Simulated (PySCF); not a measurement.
## Run report: In²⁺, atomic calculation

System: In²⁺, configuration 1s2 2s2 2p6 3s2 3p6 3d10 4s2 4p6 4d10 5s1, multiplicity 2.
Method: unrestricted HF, cc-pVTZ-PP with ECP28, scalar-relativistic core potential (PySCF).

**Input file**
```python
from pyscf import gto, scf, dft, mp, cc
import basis_set_exchange as bse
txt = bse.get_basis("cc-pVTZ-PP", elements=["In"], fmt="nwchem", header=False)
cut = txt.index("\nECP")
mol = gto.M(atom="In 0 0 0", charge=2, spin=1, symmetry="D2h",
            basis=gto.basis.parse(txt[:cut]),
            ecp={"In": gto.basis.parse_ecp(txt[cut:])})
mf = scf.UHF(mol)
mf.irrep_nelec = {'Ag': (4, 3), 'B1g': (1, 1), 'B2g': (1, 1), 'B3g': (1, 1), 'B1u': (1, 1), 'B2u': (1, 1), 'B3u': (1, 1)}
mf.kernel()
```

The script is an equivalent of what the driver set up; the driver computed the properties (radii, ⟨L²⟩, response) afterwards. It also set what the script leaves out: max_cycle = 50, level_shift = 0.1, guess = 1e. It held the occupations shell by shell, which the script's counts by irreducible representation don't always enforce.

Hardware: 1 thread of Arm Neoverse V1, 23 GiB of memory available, shared host.

The run was one of a batch that the task file lists, launched with:
```bash
OMP_NUM_THREADS=1 python <driver script> TASK.json OUT
```

**Output (extracts)**
```
damping factor = 0
level_shift factor = 0.1
DIIS = <class 'pyscf.scf.diis.CDIIS'>
diis_start_cycle = 1
diis_space = 10
diis_damp = 0
SCF conv_tol = 1e-09
SCF conv_tol_grad = None
number electrons alpha = 10  beta = 9
irrep_nelec {'Ag': (4, 3), 'B1g': (1, 1), 'B2g': (1, 1), 'B3g': (1, 1), 'Au': (0, 0), 'B1u': (1, 1), 'B2u': (1, 1), 'B3u': (1, 1)}
alpha HOMO (Ag) = -0.760632703209843  LUMO (B3u) = -0.288899631722752
  HOMO = -0.76063270321  LUMO = -0.422232749691  gap/eV = 9.20833
cycle= 1 E= -188.347012654487  delta_E= -2.59  |g|= 0.375  |ddm|= 20.1
alpha HOMO (Ag) = -1.01164587535127  LUMO (B2u) = -0.374105237162871
  HOMO = -1.01164587535  LUMO = -0.531578428124  gap/eV = 13.06330
cycle= 2 E= -188.390420212163  delta_E= -0.0434  |g|= 0.0831  |ddm|= 0.628
alpha HOMO (Ag) = -0.983965563417444  LUMO (B2u) = -0.362776800553825
  HOMO = -0.983965563417  LUMO = -0.511632823175  gap/eV = 12.85283
cycle= 3 E= -188.393298836137  delta_E= -0.00288  |g|= 0.014  |ddm|= 0.373
alpha HOMO (Ag) = -0.983869126899024  LUMO (B3u) = -0.366799883078746
  HOMO = -0.983869126899  LUMO = -0.515728609765  gap/eV = 12.73875
cycle= 4 E= -188.393564269188  delta_E= -0.000265  |g|= 0.00281  |ddm|= 0.155
alpha HOMO (Ag) = -0.983504006859918  LUMO (B1u) = -0.367433039543701
  HOMO = -0.98350400686  LUMO = -0.51648700911  gap/eV = 12.70818
cycle= 5 E= -188.393576109068  delta_E= -1.18e-05  |g|= 0.000369  |ddm|= 0.0277
alpha HOMO (Ag) = -0.983528147593299  LUMO (B1u) = -0.367454847855579
  HOMO = -0.983528147593  LUMO = -0.516519856134  gap/eV = 12.70794
cycle= 6 E= -188.393576346111  delta_E= -2.37e-07  |g|= 5.04e-05  |ddm|= 0.00328
alpha HOMO (Ag) = -0.983520665175009  LUMO (B3u) = -0.367459933209541
  HOMO = -0.983520665175  LUMO = -0.516529354388  gap/eV = 12.70748
cycle= 7 E= -188.393576350483  delta_E= -4.37e-09  |g|= 8.5e-06  |ddm|= 0.000532
alpha HOMO (Ag) = -0.983521561732122  LUMO (B3u) = -0.367459645914029
  HOMO = -0.983521561732  LUMO = -0.516528213428  gap/eV = 12.70754
cycle= 8 E= -188.393576350578  delta_E= -9.52e-11  |g|= 1.43e-06  |ddm|= 8.79e-05
converged SCF energy = -188.393576350578  <S^2> = 0.75073269  2S+1 = 2.0007326
```

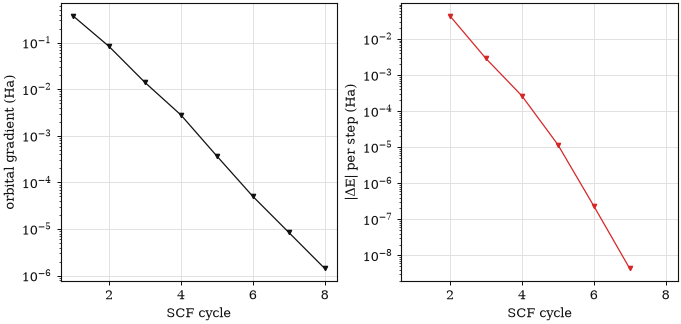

Figure 1. Convergence: orbital gradient and change of the energy from step to step (the smallest changes aren't drawn) against the SCF cycle. The residual falls at every step. It goes from 0.38 to 1.4×10⁻⁶ in 8 steps.

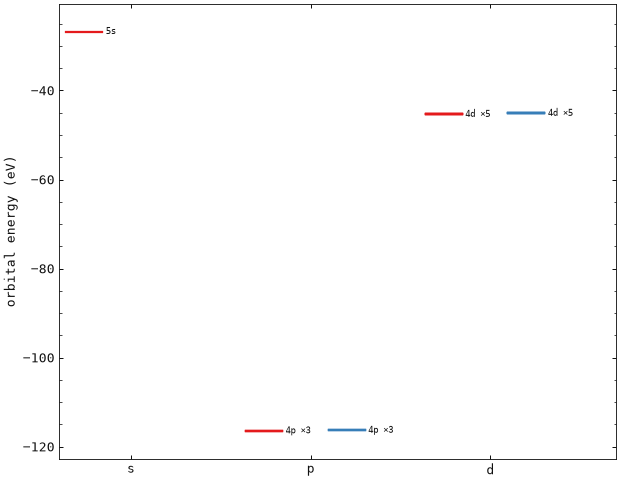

Figure 2. Orbital energies of the mean field, from the top down to −116.5 eV, by angular momentum, α spin at the left of each column and β at the right; ×n counts the orbitals under one label. The highest filled orbital is 5s α at −26.8 eV, the lowest empty one s β at −14.1 eV.

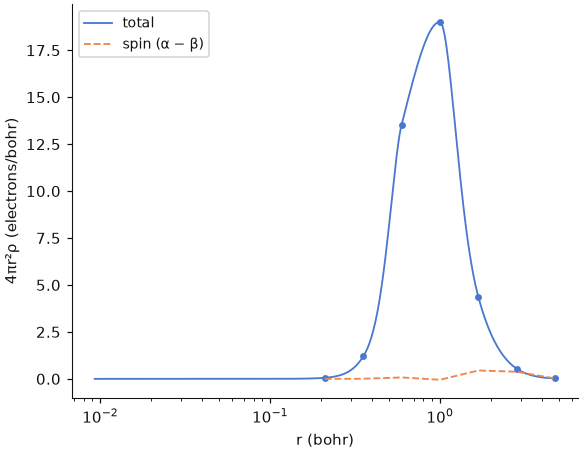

Figure 3. Spherically averaged radial density 4πr²ρ of the mean field (valence electrons alone, under a core potential) and its spin part; markers are the stored points, which are sparse, and the line is a monotone interpolation between them. The largest stored value is 19.0 electrons/bohr at r = 1.0 bohr. Root-mean-square radii of the shells: 4s 0.912, 4p 0.994, 4d 1.25, 5s 2.57 bohr.

**Key numbers**

| quantity | value |
| --- | --- |
| outcome | converged |
| total energy (valence electrons, under a core potential) | −188.393576 hartree |
| ⟨S²⟩ | 0.751 |
| SCF iterations | 8 |

**Remarks**

To bear in mind: level shift left on, which raises the virtual orbital energies.

Timing: the PySCF run behind this needed 0.16 s (wall time) on one thread of Arm Neoverse V1. The machine was shared, so the time is rough. Work shared with other runs, such as the integrals, isn't counted.
